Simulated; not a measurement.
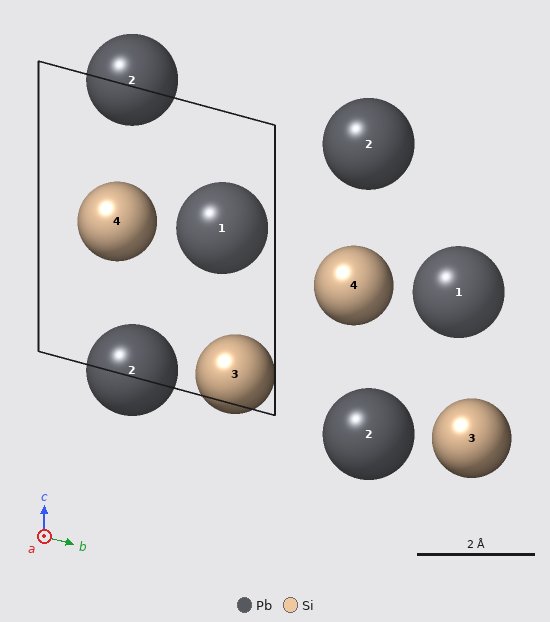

**Figure 1.** The structure as given in the input (spheres-only view of the cell of the calculation, repeated 1 × 2 × 1, along the a axis; atoms are numbered from 1 in the order of the input).

# PbSi: molecular dynamics

- system: PbSi (disordered cell, 4 atoms in the cell)
- method: DFT, PBE, plane waves, PAW

The structure is a generated disordered packing, not a quenched model of a glass.

**Input**
```yaml
crystal:
  lattice:
    - [4.690116, -0.26862, -0.213002]
    - [0.199948, 4.103776, -0.873061]
    - [0.143984, -0.281993, 4.966689]
  atoms:
    - { symbol: Pb, position: [0.124536, 0.776833, 0.596196], spin: 2.0 }
    - { symbol: Pb, position: [0.333063, 0.396068, 0.022952] }
    - { symbol: Si, position: [0.814585, 0.831958, 0.104906] }
    - { symbol: Si, position: [0.650496, 0.333123, 0.521092] }
kpoints:
  mp_grid: { grid: [3, 4, 3] }
scf:
  occupations: { method: fermi_dirac, width: 0.05 }
  max_iter: 60
hamiltonian:
  pseudopotentials: { kind: paw }
  xc: pbe
basis:
  ecutwfc: 420
md:
  timestep: 1.0
  n_steps: 8
  ensemble: nve
  temperature: 600.0
  initial_velocities: maxwell_boltzmann
  seed: 332876
```

Run on 2 CPU threads, shared host.

Launch command:
```bash
dft run input.yaml --threads 2 --pin off --max-ram 2560MiB --backend cpu --events-out ev --progress --plain --runs-dir out
```

**What the program printed**
```
Error: inconsistent input (magnetization.spin_polarized): false but per-atom `spin:`, `per_species`, `initial_magnetization`, `magnetic_field`, or `spin_locking` is set
```

**What the run reported**

| quantity | value |
| --- | --- |
| outcome | refused by the program |

**What went wrong**

A setting was made wrong on purpose: a moment without spin polarisation (`magnetization` and `crystal.atoms[0].spin`). The program refused the input: “inconsistent input (magnetization.spin_polarized): false but per-atom `spin:`, `per_species`, `initial_magnetization`, `magnetic_field`, or `spin_locking` is set”

The run behind this (4 atoms in its input) lasted 0.02 s of wall time on 2 threads (processor not recorded). The program was a development build.
